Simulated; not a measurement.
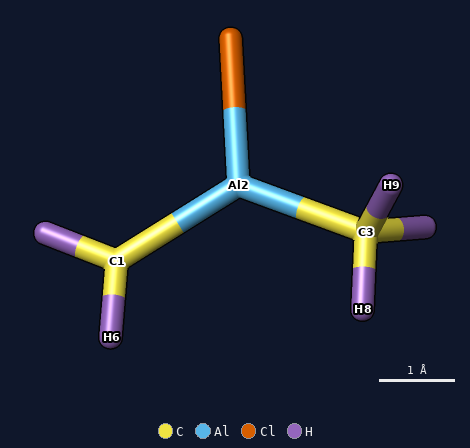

The structure (stick view, seen at a tilt; atoms are numbered from 1 in the order of the input). Sticks mark near contacts. Bond lengths as drawn: Al–C 1.93 to 1.95 Å, Al–Cl 2.13 Å and C–H 1.10 Å.

# Single-point calculation, with input and output: C$_{2}$H$_{5}$AlCl

C$_{2}$H$_{5}$AlCl, multiplicity 2, computed with PBE/def2-SVP, UKS.

The geometry was optimised with B3LYP/def2-SVP.

Input
```yaml
crystal:
  periodic: [false, false, false]
  atoms:
    - {symbol: C, position_ang: [-0.764765, 1.246355, -0.918341]}
    - {symbol: Al, position_ang: [-0.322386, -0.527171, -0.310163]}
    - {symbol: C, position_ang: [0.707749, -0.935639, 1.294896]}
    - {symbol: Cl, position_ang: [-1.020409, -2.142226, -1.505407]}
    - {symbol: H, position_ang: [-1.342349, 1.457756, -1.828925]}
    - {symbol: H, position_ang: [-0.468489, 2.166661, -0.394887]}
    - {symbol: H, position_ang: [0.146395, -1.607042, 1.967348]}
    - {symbol: H, position_ang: [0.977663, -0.031579, 1.864967]}
    - {symbol: H, position_ang: [1.642891, -1.462716, 1.036612]}
basis:
  gaussian:
    orbitals: def2-SVP
magnetization:
  spin_polarized: true
  initial_magnetization: 1
hamiltonian:
  xc: {name: PBE}
```

Run on 1 thread of Arm Neoverse V2, 24 GiB of memory available, shared host.

Run as:
```bash
dft run job.yaml --threads 1 --pin off --max-ram 3480MiB --events-out events.jsonl --progress --plain --runs-dir runs
```

Output
```
Functional definition: PBE
  name "PBE"
  parameter kappa = 0.804
  parameter beta = 0.06672455060314922
  exchange = pbe_x(kappa = kappa, mu = beta*pi^2/3)
  correlation = pbe_c(beta = beta)
994 factors; their error is unknown
mean field evaluation 1: about -21235.5651 eV, gradient 5.9e1 eV
mean field evaluation 2: about -21173.3405 eV, gradient 9.5e1 eV
mean field evaluation 4: about -21255.4377 eV, gradient 1.1e1 eV
mean field evaluation 8: about -21256.1633 eV, gradient 2.1e-1 eV
mean field evaluation 16: about -21256.1163 eV, gradient 1.6e-4 eV
mean field -21256.11631576 eV, -781.1478666909 hartree, gradient 1.2e-5 eV, S^2 0.752707; 0 other end points of the search recorded, 0 dependent functions left out
reference -21256.11635328 eV, -781.1478680700 hartree; 24, 23 occupied and 65, 66 virtual orbitals, 994 factors
Total energy: -21256.11635328 eV, -781.1478680700 hartree
```

Summary

| quantity | value |
| --- | --- |
| outcome | converged |
| total energy | −781.147868 hartree |
| basis functions | 89 |
| ⟨S²⟩ | 0.753 |
| SCF solution under orbital rotations | stable |
| wall time | 3.9 s |
| peak memory | 0.14 GiB |
